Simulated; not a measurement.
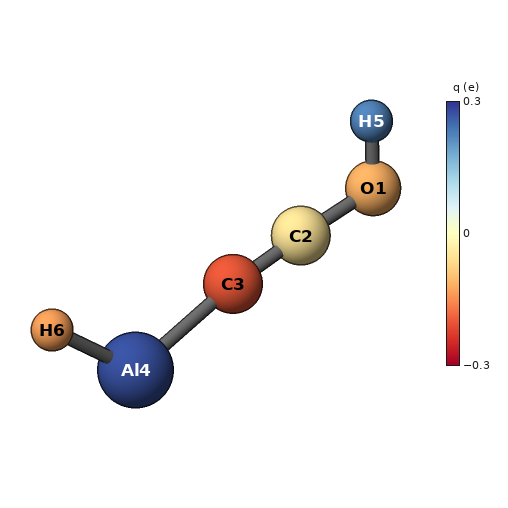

Atoms are coloured by their Mulliken charges. Charge 0, doublet. The computed structure is the end point of a PBE-D4/def2-SVP optimisation. No frequency run is at hand to confirm it as a minimum. Method: UKS PBE-D4/def2-SVP.

List the Mulliken charges.

```csv
atom,value (e)
O1,−0.11
C2,−0.05
C3,−0.20
Al4,0.27
H5,0.22
H6,−0.13
```

Mulliken values depend strongly on the basis set and can even reverse the polarity of a bond.

The run behind this (6 atoms in its input) took 9.5 s of wall time on 2 threads of Arm Neoverse V2. The host was shared, and the program was a development build.
